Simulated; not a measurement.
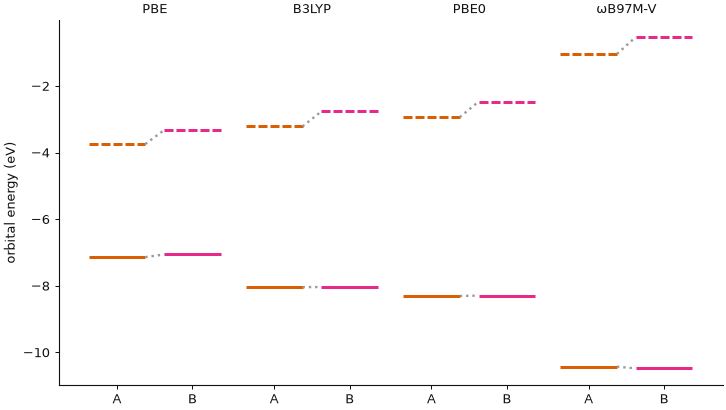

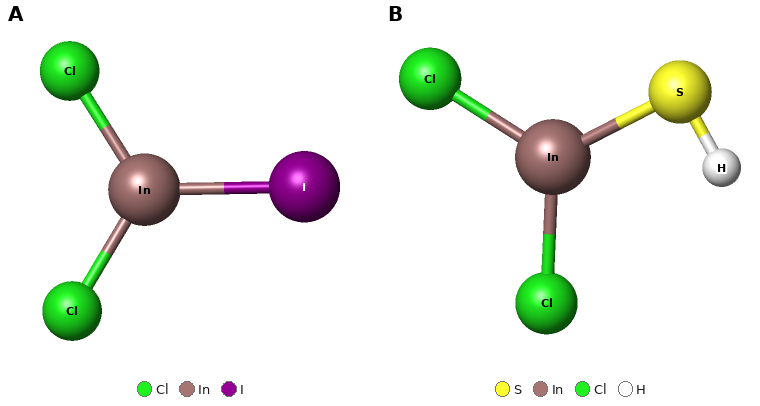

One change: A, InICl₂ (SMILES [Cl][In]([Cl])[I]), becomes B, InHSCl₂ (SMILES [SH][In]([Cl])[Cl]). I on In is replaced by SH. HOMO (solid) and LUMO (dashed) computed in def2-TZVPP at PBE0-D4/def2-TZVP geometries, both minima by their frequencies, gas phase.

Q: What does the change do to HOMO and LUMO?

A: PBE: the HOMO rises by 0.08 eV, the LUMO rises by 0.42 eV, and the separation goes from 3.40 to 3.73 eV. B3LYP: the HOMO hardly moves, the LUMO rises by 0.45 eV, and the separation goes from 4.82 to 5.28 eV. PBE0: the HOMO hardly moves, the LUMO rises by 0.47 eV, and the separation goes from 5.37 to 5.83 eV. ωB97M-V: the HOMO falls by 0.05 eV, the LUMO rises by 0.51 eV, and the separation goes from 9.39 to 9.95 eV.

Q: Do the functionals agree on the effect?

A: They agree on the larger shifts, and differ in sign only where the shift is under 0.1 eV; the HOMO shift lies between −0.05 and 0.08 eV and the LUMO shift between 0.42 and 0.51 eV, while the separations themselves differ by up to 6.2 eV between functionals.

Known limits of this run: core potentials past krypton; spin-orbit coupling is left out, and with In and I it can shift these values.
